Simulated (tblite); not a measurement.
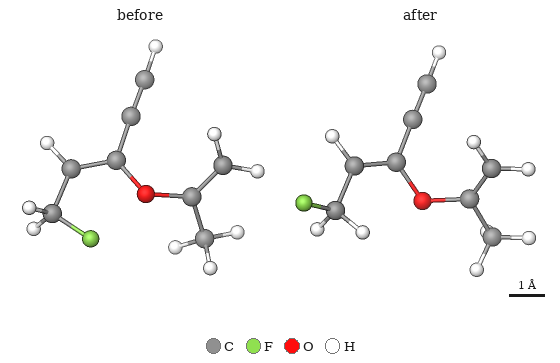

The structure of C8H9FO before (left) and after (right) a relaxation, at one scale.

Style: ball-and-stick. Shown face on.

Computed with GFN2-xTB geometry optimisation, gas phase (tblite). 

**What changed between the two?**

After 237 geometry steps the energy has fallen by 20.3 kcal/mol. The atom that moves furthest after the best rigid fit is the F atom (2.39 Å). Largest moves by element: F 2.39 Å, H 2.12 Å, O 0.87 Å, C 0.38 Å. Near-neighbour distances that change, for instance: C–H 1.129 → 1.088 Å, C–H 1.079 → 1.049 Å, C–H 1.104 → 1.075 Å, C–C 1.441 → 1.421 Å. Bond angles that change, for instance: C–C–H 105.0° → 111.5°, C–C–F 104.8° → 110.7°, C–C–O 124.1° → 118.8°. Among other motions, groups turn about C–C by about 150°, C–O by about 60°, C–O by about 40°. The run took 3.2 s on 1 thread of Arm Neoverse N1 (shared host).
